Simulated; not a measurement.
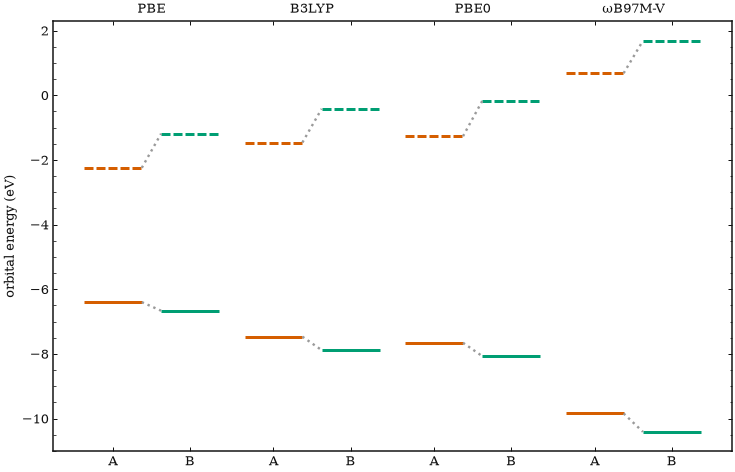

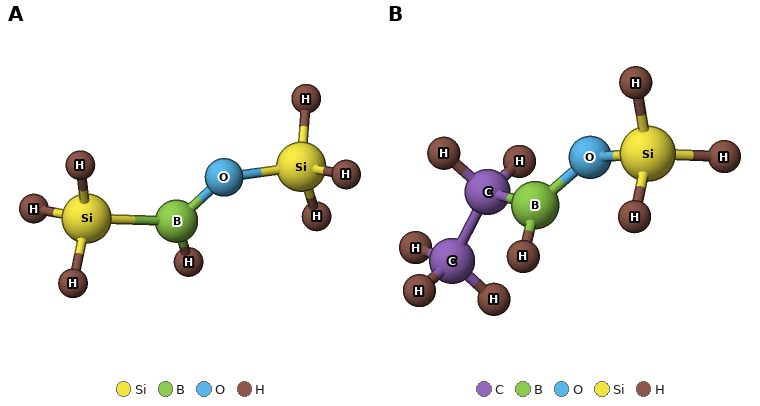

One change: A, BSi₂H₇O (SMILES [SiH3]BO[SiH3]), becomes B, C₂H₉BOSi (SMILES CCBO[SiH3]). SiH₃ on B is replaced by C₂H₅. HOMO (solid) and LUMO (dashed) computed in def2-TZVPP at PBE0-D4/def2-TZVP geometries, both minima by their frequencies, gas phase. Empty levels above zero depend strongly on the basis.

> What does the change do to HOMO and LUMO?

PBE: the HOMO falls by 0.27 eV, the LUMO rises by 1.06 eV, and the separation goes from 4.15 to 5.47 eV. B3LYP: the HOMO falls by 0.42 eV, the LUMO rises by 1.04 eV, and the separation goes from 6.00 to 7.46 eV. PBE0: the HOMO falls by 0.41 eV, the LUMO rises by 1.10 eV, and the separation goes from 6.39 to 7.90 eV. ωB97M-V: the HOMO falls by 0.57 eV, the LUMO rises by 1.00 eV, and the separation goes from 10.52 to 12.09 eV.

> Do the functionals agree on the effect?

They agree on the direction for both levels; the HOMO shift lies between −0.57 and −0.27 eV and the LUMO shift between 1.00 and 1.10 eV, while the separations themselves differ by up to 6.6 eV between functionals.

Note: one conformer of each flexible molecule.
